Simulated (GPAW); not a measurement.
Run report: C2H2F2, molecular dynamics

System: C2H2F2.
Method: PBEsol/dzp, RKS, scalar-relativistic datasets (GPAW 26.7.0).

The geometry comes from this level: GFN2-xTB.

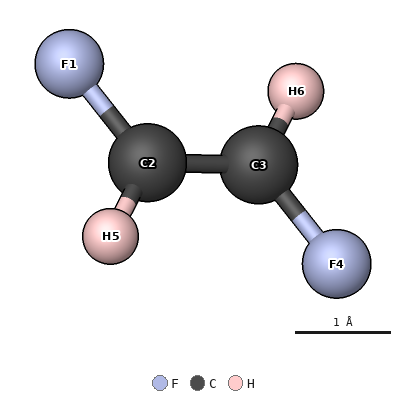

Fig. 1: The starting structure (ball-and-stick view, seen at a tilt; atoms are numbered from 1 in the order of the input).

### Input file (run.py)
```python
import numpy as np
from ase import units
from ase.io import read
from ase.md.velocitydistribution import MaxwellBoltzmannDistribution, Stationary, ZeroRotation
from ase.md.verlet import VelocityVerlet
from gpaw import GPAW, setup_paths
from gpaw.atom.configurations import parameters
from gpaw.atom.generator import Generator

# Structure
system = read('gs.sdf')
system.set_cell([9.0, 9.0, 9.0])
system.center()

# No datasets are shipped for this functional: make them
for symbol in ['C', 'F', 'H']:
    Generator(symbol, xcname='PBEsol', scalarrel=True, nofiles=True, txt=None).run(**parameters[symbol])
setup_paths.insert(0, '.')

# GPAW settings
calc = GPAW(mode='lcao',
            occupations={'name': 'fermi-dirac', 'width': 0.01},
            xc='PBEsol',
            maxiter=150,
            basis='dzp',
            symmetry='off',
            h=0.2,
            txt='gs.txt')
system.calc = calc

rng = np.random.default_rng(225)
MaxwellBoltzmannDistribution(system, temperature_K=800, rng=rng)
Stationary(system)
ZeroRotation(system)
dyn = VelocityVerlet(system, timestep=0.5 * units.fs, trajectory='md.traj', logfile='-')
dyn.run(20)
```

### File gs.sdf
```

     RDKit          3D

  6  5  0  0  0  0  0  0  0  0999 V2000
   -1.0176   -0.0154   -1.4429 F   0  0  0  0  0  0  0  0  0  0  0  0
    0.0603    0.0299   -0.6564 C   0  0  0  0  0  0  0  0  0  0  0  0
   -0.0613   -0.0301    0.6564 C   0  0  0  0  0  0  0  0  0  0  0  0
    1.0184    0.0156    1.4410 F   0  0  0  0  0  0  0  0  0  0  0  0
    0.9895    0.1171   -1.1989 H   0  0  0  0  0  0  0  0  0  0  0  0
   -0.9892   -0.1170    1.2009 H   0  0  0  0  0  0  0  0  0  0  0  0
  2  1  1  0
  3  2  2  0
  4  3  1  0
  5  2  1  0
  6  3  1  0
M  END
$$$$
```

Run as:
```bash
python run.py > run.log
```

### Log
```
DeprecationWarning: Use thermalize_momenta
Time[ps]      Etot[eV]     Epot[eV]     Ekin[eV]    T[K]
0.0000         -30.1120     -30.9825       0.8705  1122.4
0.0005         -30.1121     -30.9805       0.8683  1119.6
0.0010         -30.1118     -30.9401       0.8283  1068.0
0.0015         -30.1106     -30.8701       0.7595   979.3
0.0020         -30.1096     -30.7864       0.6768   872.7
0.0025         -30.1088     -30.7038       0.5950   767.1
0.0030         -30.1083     -30.6339       0.5256   677.7
0.0035         -30.1080     -30.5859       0.4779   616.3
0.0040         -30.1079     -30.5651       0.4572   589.5
0.0045         -30.1081     -30.5722       0.4641   598.4
0.0050         -30.1087     -30.6032       0.4945   637.6
0.0055         -30.1095     -30.6488       0.5392   695.3
0.0060         -30.1108     -30.6957       0.5849   754.2
0.0065         -30.1120     -30.7268       0.6148   792.7
0.0070         -30.1127     -30.7253       0.6126   789.9
0.0075         -30.1124     -30.6824       0.5700   735.0
0.0080         -30.1107     -30.6064       0.4957   639.2
0.0085         -30.1081     -30.5267       0.4185   539.7
0.0090         -30.1066     -30.4828       0.3761   485.0
0.0095         -30.1074     -30.4979       0.3905   503.5
0.0100         -30.1098     -30.5611       0.4513   581.8
```

### Trajectory as extended XYZ (Å, eV, eV/Å), 21 frames, from step=0 to step=20
```
6
Properties=species:S:1:pos:R:3:forces:R:3 step=0 time_fs=0.0 energy=-30.98251 temperature=1122.4
F     3.4820    4.4845    3.0581   -0.8214  -0.0574  -0.5002
C     4.5599    4.5298    3.8445   -0.2886   0.0096  -0.6304
C     4.4383    4.4699    5.1574    0.3010  -0.0075   0.6322
F     5.5180    4.5156    5.9420    0.8121   0.0562   0.4974
H     5.4891    4.6170    3.3020    1.0579   0.0874  -0.4093
H     3.5104    4.3830    5.7019   -1.0603  -0.0906   0.4086
6
Properties=species:S:1:pos:R:3:forces:R:3 step=1 time_fs=0.5 energy=-30.98046 temperature=1119.6
F     3.4839    4.4822    3.0552   -0.8926  -0.0460  -0.5529
C     4.5541    4.5342    3.8470   -0.1614  -0.0205  -0.8966
C     4.4384    4.4760    5.1541   -0.6221  -0.1992   1.8713
F     5.5201    4.5129    5.9424    0.7910   0.0881   0.3451
H     5.4909    4.6043    3.3168    1.0695   0.1247  -0.4675
H     3.5029    4.3645    5.7423   -0.1810   0.0442  -0.2837
6
Properties=species:S:1:pos:R:3:forces:R:3 step=2 time_fs=1.0 energy=-30.94006 temperature=1068.0
F     3.4856    4.4799    3.0524   -0.9504  -0.0459  -0.6136
C     4.5482    4.5385    3.8492    0.0615  -0.0402  -1.2017
C     4.4384    4.4820    5.1512   -1.3735  -0.3986   3.0174
F     5.5222    4.5104    5.9428    0.7639   0.1203   0.2011
H     5.4953    4.5918    3.3304    0.9834   0.1498  -0.4669
H     3.4950    4.3462    5.7820    0.5203   0.2154  -0.9186
6
Properties=species:S:1:pos:R:3:forces:R:3 step=3 time_fs=1.5 energy=-30.87012 temperature=979.3
F     3.4872    4.4775    3.0494   -1.0002  -0.0396  -0.6679
C     4.5423    4.5428    3.8512    0.3645  -0.0480  -1.5234
C     4.4381    4.4880    5.1490   -1.9202  -0.6094   4.0167
F     5.5245    4.5078    5.9433    0.7289   0.1487   0.0642
H     5.5020    4.5796    3.3429    0.8047   0.1658  -0.4118
H     3.4884    4.3283    5.8195    1.0588   0.3832  -1.4646
6
Properties=species:S:1:pos:R:3:forces:R:3 step=4 time_fs=2.0 energy=-30.78641 temperature=872.7
F     3.4887    4.4752    3.0464   -1.0457  -0.0334  -0.7175
C     4.5365    4.5471    3.8528    0.7297  -0.0671  -1.8086
C     4.4374    4.4939    5.1475   -2.2770  -0.8061   4.8197
F     5.5268    4.5052    5.9438    0.6872   0.1728  -0.0673
H     5.5107    4.5679    3.3545    0.5463   0.1859  -0.3261
H     3.4842    4.3114    5.8536    1.4071   0.5362  -1.8661
6
Properties=species:S:1:pos:R:3:forces:R:3 step=5 time_fs=2.5 energy=-30.70377 temperature=767.1
F     3.4901    4.4728    3.0432   -1.0921  -0.0267  -0.7648
C     4.5309    4.5514    3.8541    1.1209  -0.1118  -2.0130
C     4.4363    4.4996    5.1470   -2.4743  -0.9767   5.3979
F     5.5292    4.5027    5.9443    0.6412   0.1941  -0.1948
H     5.5206    4.5566    3.3652    0.2456   0.2206  -0.2175
H     3.4835    4.2958    5.8831    1.6088   0.6629  -2.1768
6
Properties=species:S:1:pos:R:3:forces:R:3 step=6 time_fs=3.0 energy=-30.63390 temperature=677.7
F     3.4914    4.4704    3.0400   -1.1422  -0.0125  -0.8027
C     4.5255    4.5557    3.8550    1.4989  -0.1673  -2.1028
C     4.4347    4.5051    5.1476   -2.5454  -1.1214   5.7400
F     5.5318    4.5002    5.9447    0.5926   0.2161  -0.3127
H     5.5312    4.5458    3.3755   -0.0630   0.2516  -0.1122
H     3.4865    4.2818    5.9075    1.7073   0.7741  -2.4084
6
Properties=species:S:1:pos:R:3:forces:R:3 step=7 time_fs=3.5 energy=-30.58591 temperature=616.3
F     3.4924    4.4681    3.0367   -1.1888  -0.0023  -0.8350
C     4.5204    4.5599    3.8555    1.8392  -0.2197  -2.0688
C     4.4325    4.5104    5.1493   -2.5189  -1.2387   5.8577
F     5.5344    4.4977    5.9452    0.5479   0.2402  -0.4124
H     5.5416    4.5357    3.3854   -0.3511   0.2933  -0.0261
H     3.4937    4.2696    5.9261    1.7071   0.8614  -2.5193
6
Properties=species:S:1:pos:R:3:forces:R:3 step=8 time_fs=4.0 energy=-30.56510 temperature=589.5
F     3.4934    4.4657    3.0333   -1.2212  -0.0017  -0.8727
C     4.5156    4.5641    3.8556    2.1367  -0.2712  -1.9114
C     4.4299    4.5155    5.1523   -2.4120  -1.3214   5.7660
F     5.5370    4.4952    5.9455    0.5099   0.2677  -0.4927
H     5.5511    4.5262    3.3953   -0.6064   0.3315   0.0344
H     3.5050    4.2594    5.9387    1.6183   0.9281  -2.5459
6
Properties=species:S:1:pos:R:3:forces:R:3 step=9 time_fs=4.5 energy=-30.57222 temperature=598.4
F     3.4942    4.4633    3.0297   -1.2396   0.0030  -0.9027
C     4.5113    4.5682    3.8553    2.3691  -0.3322  -1.6280
C     4.4268    4.5202    5.1563   -2.2282  -1.3706   5.4672
F     5.5397    4.4928    5.9458    0.4821   0.2944  -0.5506
H     5.5592    4.5175    3.4053   -0.8089   0.3610   0.0739
H     3.5201    4.2515    5.9451    1.4344   0.9608  -2.4920
6
Properties=species:S:1:pos:R:3:forces:R:3 step=10 time_fs=5.0 energy=-30.60320 temperature=637.6
F     3.4948    4.4610    3.0260   -1.2327   0.0236  -0.9055
C     4.5075    4.5723    3.8546    2.5283  -0.4038  -1.2348
C     4.4232    4.5247    5.1615   -1.9436  -1.3832   4.9514
F     5.5425    4.4904    5.9461    0.4622   0.3158  -0.5871
H     5.5654    4.5097    3.4155   -0.9537   0.4007   0.0811
H     3.5387    4.2459    5.9457    1.1491   0.9637  -2.3313
6
Properties=species:S:1:pos:R:3:forces:R:3 step=11 time_fs=5.5 energy=-30.64878 temperature=695.3
F     3.4952    4.4586    3.0223   -1.2052   0.0462  -0.8895
C     4.5041    4.5763    3.8538    2.6024  -0.4673  -0.7514
C     4.4192    4.5290    5.1677   -1.5372  -1.3485   4.2241
F     5.5454    4.4881    5.9462    0.4382   0.3326  -0.6122
H     5.5693    4.5029    3.4258   -1.0426   0.4414   0.0525
H     3.5600    4.2426    5.9406    0.7668   0.9176  -2.0418
6
Properties=species:S:1:pos:R:3:forces:R:3 step=12 time_fs=6.0 energy=-30.69571 temperature=754.2
F     3.4956    4.4563    3.0184   -1.1648   0.0664  -0.8616
C     4.5013    4.5802    3.8527    2.5851  -0.5164  -0.2129
C     4.4150    4.5329    5.1747   -0.9962  -1.2448   3.3039
F     5.5483    4.4858    5.9463    0.4081   0.3502  -0.6238
H     5.5707    4.4971    3.4363   -1.0583   0.4686  -0.0026
H     3.5831    4.2415    5.9306    0.2578   0.8097  -1.6124
6
Properties=species:S:1:pos:R:3:forces:R:3 step=13 time_fs=6.5 energy=-30.72683 temperature=792.7
F     3.4957    4.4539    3.0144   -1.1148   0.0799  -0.8239
C     4.4990    4.5840    3.8516    2.4777  -0.5573   0.3505
C     4.4105    4.5366    5.1824   -0.2753  -1.0684   2.1933
F     5.5512    4.4835    5.9463    0.3726   0.3724  -0.6267
H     5.5695    4.4924    3.4467   -1.0042   0.4884  -0.0817
H     3.6069    4.2424    5.9168   -0.4067   0.6289  -1.0207
6
Properties=species:S:1:pos:R:3:forces:R:3 step=14 time_fs=7.0 energy=-30.72532 temperature=789.9
F     3.4958    4.4516    3.0103   -1.0512   0.0974  -0.7764
C     4.4972    4.5876    3.8506    2.2829  -0.5927   0.9095
C     4.4060    4.5401    5.1905    0.6430  -0.8162   0.9084
F     5.5542    4.4813    5.9462    0.3230   0.3957  -0.6302
H     5.5660    4.4889    3.4570   -0.8840   0.4982  -0.1715
H     3.6297    4.2447    5.9006   -1.2486   0.3651  -0.2800
6
Properties=species:S:1:pos:R:3:forces:R:3 step=15 time_fs=7.5 energy=-30.68238 temperature=735.0
F     3.4956    4.4493    3.0061   -0.9698   0.1233  -0.7012
C     4.4959    4.5912    3.8498    2.0064  -0.6258   1.4410
C     4.4016    4.5434    5.1988    1.6782  -0.4837  -0.4575
F     5.5573    4.4791    5.9461    0.2570   0.4160  -0.6293
H     5.5603    4.4866    3.4669   -0.6995   0.4947  -0.2730
H     3.6495    4.2479    5.8837   -2.2181   0.0196   0.6000
6
Properties=species:S:1:pos:R:3:forces:R:3 step=16 time_fs=8.0 energy=-30.60643 temperature=639.2
F     3.4954    4.4470    3.0018   -0.8688   0.1572  -0.5950
C     4.4950    4.5946    3.8493    1.6578  -0.6548   1.9205
C     4.3975    4.5467    5.2070    2.7128  -0.1177  -1.8084
F     5.5603    4.4770    5.9458    0.1720   0.4287  -0.6186
H     5.5530    4.4855    3.4761   -0.4630   0.4827  -0.3912
H     3.6640    4.2512    5.8682   -3.1525  -0.3481   1.5034
6
Properties=species:S:1:pos:R:3:forces:R:3 step=17 time_fs=8.5 energy=-30.52668 temperature=539.7
F     3.4951    4.4447    2.9974   -0.7447   0.1958  -0.4774
C     4.4944    4.5979    3.8491    1.2520  -0.6777   2.3293
C     4.3940    4.5499    5.2149    3.5725   0.1904  -2.9433
F     5.5634    4.4750    5.9455    0.0720   0.4316  -0.6024
H     5.5446    4.4855    3.4844   -0.1886   0.4630  -0.5120
H     3.6709    4.2536    5.8563   -3.9032  -0.6567   2.2121
6
Properties=species:S:1:pos:R:3:forces:R:3 step=18 time_fs=9.0 energy=-30.48275 temperature=485.0
F     3.4946    4.4424    2.9930   -0.6020   0.2378  -0.3517
C     4.4940    4.6011    3.8494    0.8129  -0.6921   2.6509
C     4.3912    4.5531    5.2221    4.0113   0.3468  -3.6184
F     5.5665    4.4730    5.9451   -0.0467   0.4299  -0.5867
H     5.5357    4.4866    3.4914    0.0998   0.4371  -0.6221
H     3.6685    4.2544    5.8497   -4.2216  -0.8080   2.5353
6
Properties=species:S:1:pos:R:3:forces:R:3 step=19 time_fs=9.5 energy=-30.49788 temperature=503.5
F     3.4941    4.4402    2.9885   -0.4564   0.2757  -0.2052
C     4.4938    4.6041    3.8503    0.3699  -0.7008   2.8746
C     4.3892    4.5564    5.2287    3.8844   0.2735  -3.7536
F     5.5696    4.4710    5.9447   -0.1822   0.4266  -0.5725
H     5.5270    4.4888    3.4970    0.3862   0.4091  -0.7266
H     3.6561    4.2534    5.8491   -3.9917  -0.7431   2.3869
6
Properties=species:S:1:pos:R:3:forces:R:3 step=20 time_fs=10.0 energy=-30.56106 temperature=581.8
F     3.4935    4.4380    2.9840   -0.3154   0.3088  -0.0462
C     4.4937    4.6070    3.8517   -0.0373  -0.7135   2.9997
C     4.3880    4.5598    5.2345    3.2653   0.0062  -3.4179
F     5.5727    4.4692    5.9441   -0.3169   0.4265  -0.5584
H     5.5193    4.4920    3.5008    0.6466   0.3823  -0.8203
H     3.6340    4.2505    5.8543   -3.2452  -0.4809   1.8465
```

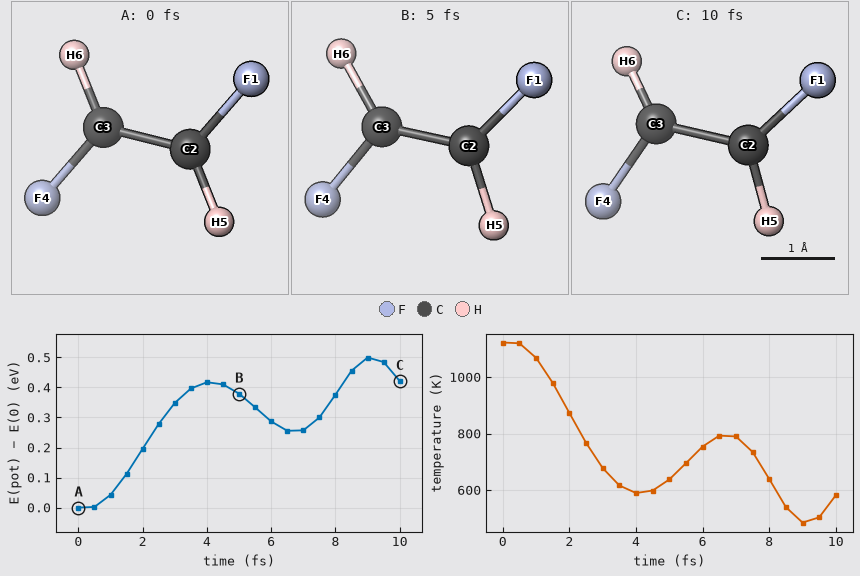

Fig. 2: Frames of the molecular dynamics (ball-and-stick, seen at an oblique angle) above the curves, on which the letters mark them. The trajectory kept here has 21 frames over 10 fs. The temperature starts at 1122 K, ranges from 485 to 1122 K and averages 650 K over the second half. The potential energy ends 0.421 eV above its first value. After an unweighted best fit of the last frame on the first, the root-mean-square displacement is 0.14 Å.

### Key numbers

| quantity | value |
| --- | --- |
| outcome | finished |
| mean temperature over the second half | 650 K |
| trajectory | 21 frames kept, 10 fs |
| basis functions (step not recorded) | 62 |
| hardware | 1 thread of Intel Xeon (Granite Rapids), 64 GiB of memory available, shared host |
| wall time | 39 s |
| peak memory | 0.31 GiB |

### Remarks

The record of the run, not the program, notes: datasets made with stock radii, not tested. So short a trajectory is not equilibrated.
